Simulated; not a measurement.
## Run report: SiH3O4 (charge −1), molecular dynamics (part 6 of 6)

The same run, continued: SiH3O4, charge −1; RKS PBE/STO-3G. It belongs to a series of runs on one base structure; here: dynamics from the last frame of an earlier run.

Geometry of the input (Å):
```
O  -1.4684  0.2786  1.1006
Si -0.2016  0.0008  0.1619
O  1.3997  0.0065  0.9952
O  -0.0153  1.1795  -1.2064
O  0.2079  -1.4218  -0.8505
H  1.1439  0.5564  1.8423
H  0.6963  0.6374  -1.7380
H  -0.7347  -1.6108  -1.2560
```

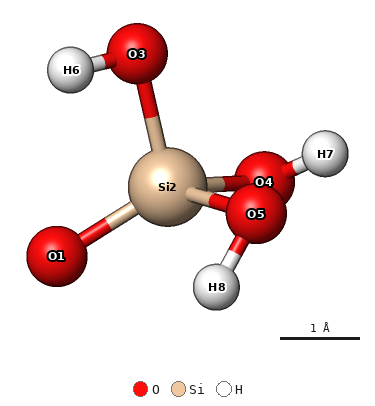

**Figure 1.** The geometry at step 391 of the log (ball-and-stick view, seen at a tilt; atoms are numbered from 1 in the order of the input).

Trajectory as extended XYZ, continued
```
8
Properties=species:S:1:pos:R:3:forces:R:3 step=382 time_fs=191.0 energy=-15892.31060 temperature=270.9
O    -1.6492   -0.2317    0.7963    0.8687   0.3266  -0.8083
Si   -0.2489   -0.0011   -0.0007   -1.0867  -0.1867  -0.3099
O     1.1032   -0.0683    1.1554   -0.3177  -0.4536   0.6033
O     0.1638    1.3795   -1.1624    0.4382  -1.3214   0.4559
O     0.2408   -1.4218   -1.0798    0.5341   1.1794   0.3736
H     0.5080   -0.6839    1.7932    0.8569   0.5789  -0.0750
H     0.8819    0.7936   -1.6818   -0.4103   0.5637   0.0471
H    -0.7048   -1.8061   -1.1092   -0.8832  -0.6869  -0.2867
8
Properties=species:S:1:pos:R:3:forces:R:3 step=387 time_fs=193.5 energy=-15892.29181 temperature=299.2
O    -1.6603   -0.2340    0.8003    1.6400   0.4229  -1.3132
Si   -0.2393   -0.0018   -0.0142   -1.7560  -0.4023   0.5392
O     1.1084   -0.0584    1.1481   -0.0081  -0.2794   0.4953
O     0.1625    1.3726   -1.1567    0.4969  -0.9246   0.2971
O     0.2584   -1.4139   -1.0932   -0.0055   1.0005   0.4187
H     0.5612   -0.6848    1.8055    0.5728   0.4973  -0.1231
H     0.9268    0.8405   -1.6637   -0.4402   0.4463   0.0978
H    -0.7119   -1.7593   -1.0906   -0.4999  -0.7606  -0.4117
8
Properties=species:S:1:pos:R:3:forces:R:3 step=391 time_fs=195.5 energy=-15892.25950 temperature=296.4
O    -1.6649   -0.2382    0.8000    1.9770   0.4833  -1.5652
Si   -0.2342   -0.0024   -0.0238   -2.0874  -0.5884   1.1957
O     1.1123   -0.0499    1.1422    0.7779   0.5829  -0.3907
O     0.1610    1.3641   -1.1520   -0.1985  -0.1733   0.6401
O     0.2741   -1.4056   -1.0995   -1.8287   0.2312   0.3574
H     0.6289   -0.6498    1.8217   -0.2322  -0.2569   0.5357
H     0.9464    0.8904   -1.6316    0.2846  -0.0892  -0.3290
H    -0.7492   -1.7488   -1.0875    1.3073  -0.1896  -0.4440
8
Properties=species:S:1:pos:R:3:forces:R:3 step=396 time_fs=198.0 energy=-15892.26753 temperature=261.6
O    -1.6654   -0.2390    0.7953    2.0617   0.5021  -1.6479
Si   -0.2319   -0.0052   -0.0319   -2.2405  -0.7889   1.7341
O     1.1227   -0.0369    1.1298    0.8793   0.5778  -0.3308
O     0.1560    1.3561   -1.1419   -0.1030   0.0985   0.4052
O     0.2834   -1.3917   -1.1054   -1.9297  -0.0556   0.2455
H     0.6942   -0.6163    1.8663   -0.3469  -0.1500   0.2352
H     0.9843    0.9350   -1.6011    0.2074  -0.0976  -0.2186
H    -0.7384   -1.7541   -1.0951    1.4716  -0.0862  -0.4228
8
Properties=species:S:1:pos:R:3:forces:R:3 step=400 time_fs=200.0 energy=-15892.33078 temperature=337.0
O    -1.6609   -0.2386    0.7883    1.8892   0.4889  -1.5542
Si   -0.2334   -0.0083   -0.0364   -2.1146  -0.9653   1.9368
O     1.1335   -0.0262    1.1183    0.6250   0.1416   0.2833
O     0.1518    1.3490   -1.1325    0.6345   0.0456  -0.1441
O     0.2845   -1.3797   -1.1104   -0.1682   0.4384   0.1782
H     0.7298   -0.5890    1.9093   -0.1243   0.3176  -0.5205
H     1.0308    0.9613   -1.5745   -0.5308   0.1870   0.2024
H    -0.6772   -1.7627   -1.1146   -0.2107  -0.6539  -0.3818
```

Summary

- outcome: finished
- mean temperature over the second half: 252 K
- trajectory: 400 steps, 200 fs
- ensemble: nvt_langevin
- temperature in the input: 400.0 K
- time step: 0.5 fs
- potential energy (last step): −15892.3308 eV
- mean-field energy (last step): −15892.3308 eV
- largest force (length of the vector) (last step): 3.026 eV/Å
- wall time: 7.5 min
- peak memory: 0.077 GiB

So short a trajectory is not equilibrated. The logged temperature at the start can lie below the typed one, since it is counted over all degrees of freedom. The mean temperature stays far from the 400 K of the thermostat over the second half: the run isn't equilibrated.

Hardware: one thread of Arm Neoverse V1. The host was shared with other jobs. The program was a development build.
